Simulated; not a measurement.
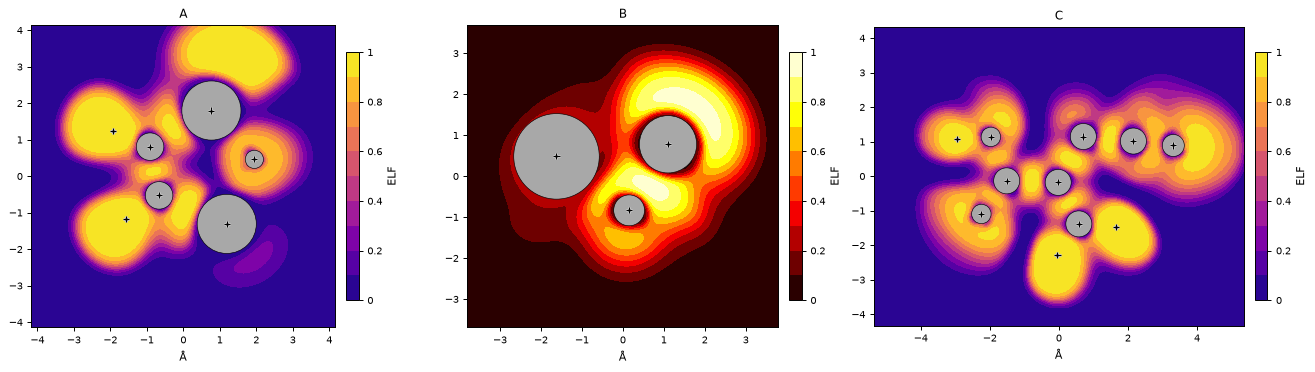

The ELF of 3 systems, each on a plane through atoms (crosses mark nuclei in the plane; grey discs cover the cores).

Theory: isolated molecule in a Gaussian basis; Kohn-Sham density functional theory, functional PBE0.

System 1: C5H5NO2, the plane of atoms C3, C2 and C5. Geometry: r2SCAN-D4/def2-SVP.

```xyz
13

C     0.1196   -1.0402    0.0495
C     0.2146    0.2078    0.5313
C    -0.7624    0.8375    1.5036
C    -1.8512   -0.0489    1.8894
C     1.3632    1.0505    0.0848
N    -2.7113   -0.7732    2.1839
O     2.2300    0.7090   -0.6837
O     1.3286    2.2786    0.6521
H     0.8794   -1.3994   -0.6494
H    -0.6985   -1.7054    0.3388
H    -1.1864    1.7592    1.0680
H    -0.2294    1.1686    2.4121
H     2.1038    2.7581    0.3115
```

System 2: C2H4Al2F (doublet), the plane of atoms C1, Al3 and F5. Geometry: r2SCAN-D4/def2-SVP.

```xyz
9

C    -0.4352   -0.2025   -0.3593
C    -1.0403    0.0864    0.8219
Al    1.0707    1.0025   -0.6509
Al   -0.4244    1.5569    2.0483
F     0.9915    2.0002    0.8244
H    -0.7656   -1.0047   -1.0356
H    -1.9123   -0.5477    1.0784
H    -1.3386    2.8637    2.0637
H     0.3426    1.0770    3.3617
```

System 3: CH2AgBrSi (SMILES Br[Si+]1[CH2][Ag-]1), the plane of atoms C1, Ag2 and Si4. Geometry: BLYP-D3(BJ)/def2-SVP; core potentials replace the inner electrons of Ag.

```yaml
atoms:
  - { symbol: C, position_ang: [0.6289, 1.9113, 1.2740] }
  - { symbol: Ag, position_ang: [0.9897, 0.8487, -0.6281] }
  - { symbol: Br, position_ang: [-2.5265, 1.7159, 0.4936] }
  - { symbol: Si, position_ang: [-0.7105, 0.6254, 1.5072] }
  - { symbol: H, position_ang: [1.5752, 1.7557, 1.8319] }
  - { symbol: H, position_ang: [0.4467, 2.9776, 1.0370] }
```

Which map belongs to which system?

Answer. Panel A is system 2, C2H4Al2F: the plane holds C, Al, F and H. C–C (1.36 Å): the ELF peaks at about 0.90 between the atoms, as expected for localised, covalent bonding. Panel B is system 3, CH2AgBrSi: the plane holds C, Ag and Si. C–Si (1.87 Å): the ELF peaks at about 0.95 between the atoms, as expected for localised, covalent bonding. Panel C is system 1, C5H5NO2: the plane holds C, N, O and H. C–N (1.16 Å): the ELF peaks at about 0.85 between the atoms (a short, multiple covalent bond).

Time and hardware: 3 timed runs behind this (inputs of 6 to 13 atoms) needed 5.4 to 17 s of wall time each, on 2 to 4 threads of Arm Neoverse V1. Launch command of the longest: `dft run input.yaml --threads 2 --pin off --max-ram 4350MiB --events-out events.jsonl --progress --plain --runs-dir runs`. The hosts were shared, so the times are rough. The program was a development build.
